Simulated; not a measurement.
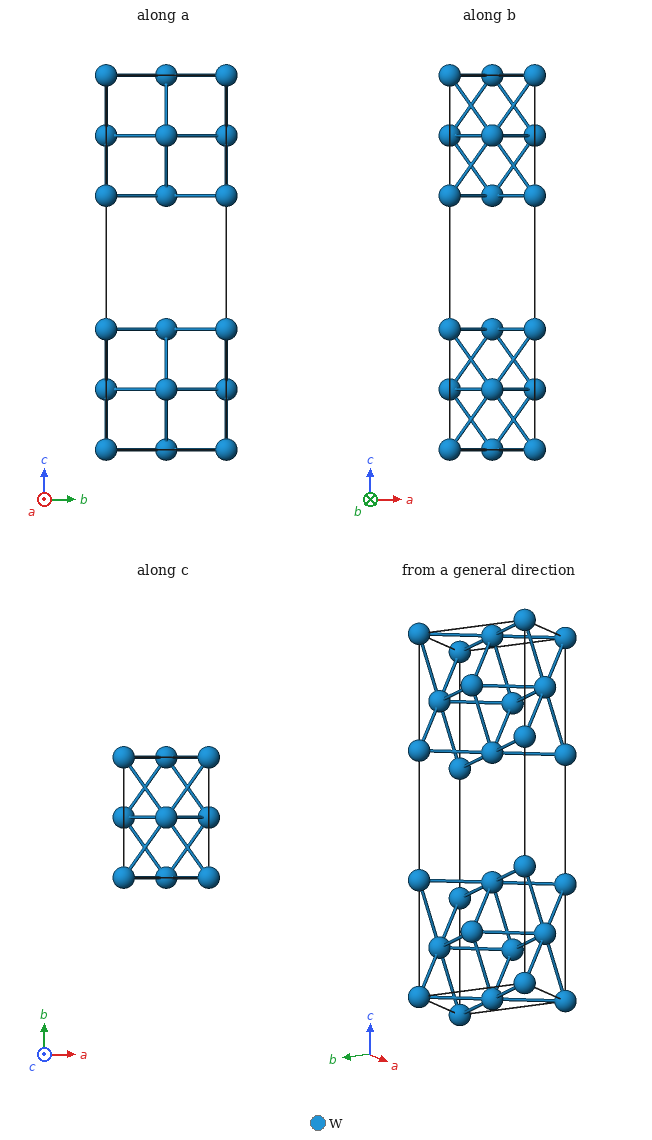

Structure drawing (ball-and-stick), viewed along the a axis, along the b axis, along the c axis and from a general direction. One conventional unit cell is framed, with atoms on its boundary repeated.

The cell measures a = 3.184 Å, b = 4.502 Å, c = 14.004 Å, α = 90.00°, β = 90.00°, γ = 90.00°.

How many atoms count towards one cell?

Answer. 10 (tungsten), counting shared atoms by their share.

Which Bravais lattice does it have?

Answer. Base-centred orthorhombic.

Which space group does it belong to?

Answer. Cmmm (No. 65), with W on 4k, W on 4l and W on 2a.

What extended units do the bonds make?

Answer. The contacts within bonding distance build W layers parallel to (001).

Origin of the cell: the standard structure of this element; a slab was cut from it. Earlier steps of the study may have refined or changed the cell and positions. It was run through an electronic-structure code as a DFT input.

At this level of theory the cell isn't at rest (forces up to 0.7 eV/Å), so its distances can differ from those at equilibrium, the more so the softer the solid.

A run of the PBE single point behind this (5 atoms in its input) took 5.6 s of wall time on 2 threads of Arm Neoverse V1, with a peak memory of 0.44 GiB. Launch command: `dft run input.yaml --threads 2 --pin off --max-ram 5632MiB --backend cpu --events-out ev --progress --plain --runs-dir out`. The host was shared, and the program was a development build.
